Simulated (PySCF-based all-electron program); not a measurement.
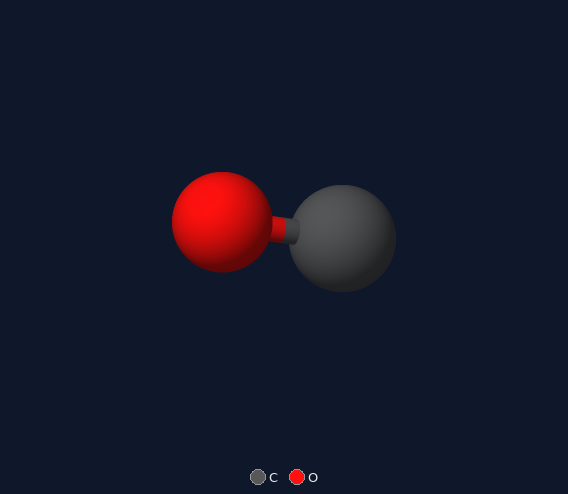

Source: calculation with PySCF-based all-electron program.

Every bond is drawn as one stick, whatever its order.

Geometry: a fixed input geometry, not necessarily a minimum.

Give the formula.

CO, 2 atoms: 1 carbon and 1 oxygen.

How many bonds of each kind are drawn?

1 C–O. Sticks follow a distance rule.
